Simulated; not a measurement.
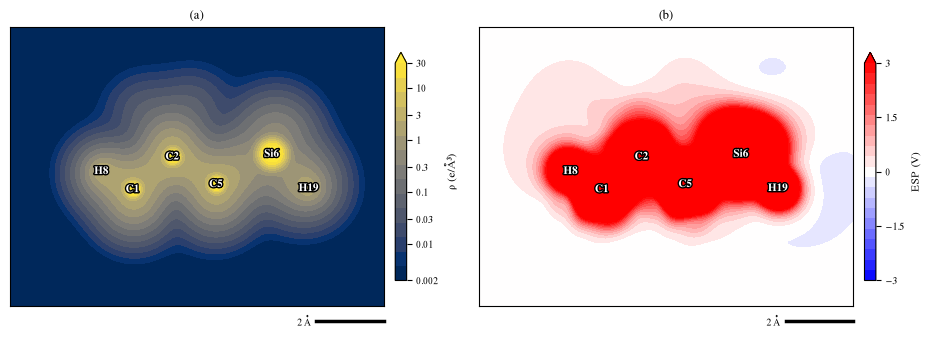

*C$_{5}$H$_{14}$Si (SMILES CC(C)(C)C[SiH3]). (a) electron density; (b) molecular electrostatic potential on the plane of atoms C5, Si6 and H19.*

Geometry: PBE0-D4/def2-TZVP.

Level of theory: RKS PBE0-D4/def2-TZVPP.

```xyz
20

C    -0.3865   -1.9433    0.2646
C    -0.0289   -0.5173   -0.1509
C     1.4455   -0.4706   -0.5424
C    -0.8874   -0.1204   -1.3486
C    -0.2996    0.4186    1.0391
Si    0.0381    2.2603    0.8594
H     0.2144   -2.2644    1.1201
H    -0.2090   -2.6464   -0.5544
H    -1.4401   -2.0160    0.5483
H     1.7407    0.5231   -0.8888
H     1.6515   -1.1784   -1.3499
H     2.0861   -0.7324    0.3046
H    -0.6381    0.8801   -1.7111
H    -1.9502   -0.1263   -1.0903
H    -0.7397   -0.8196   -2.1761
H     0.2842    0.0790    1.9043
H    -1.3509    0.3238    1.3397
H    -0.7852    2.8852   -0.2112
H    -0.3048    2.9261    2.1459
H     1.4680    2.5479    0.5638
```

Question: Interpret the plot.

Answer:
- The plane passes through C, Si and H nuclei.
- C–C (1.53 Å): ρ is about 1.7 e/Å³ halfway.
- C–Si (1.88 Å): ρ at the midpoint is about 0.96 e/Å³.
- C–H (1.09 Å): the density is about 2 e/Å³ at the midpoint.
- Si–H (1.49 Å): the density is about 0.8 e/Å³ at the midpoint.
- The potential has no marked negative region in this plane.

Timing: the PBE0-D4/def2-TZVPP single point behind this (20 atoms in its input) took 4.3 s of wall time on one NVIDIA H100 GPU, with 2 threads of AMD EPYC 7R13. The command was `dft run in.yaml --threads 2 --pin off --events-out ev --progress --plain --max-ram 32768MiB --backend cuda --devices 0, --max-vram 18GiB`. The host and GPU were shared, and the program was a development build.
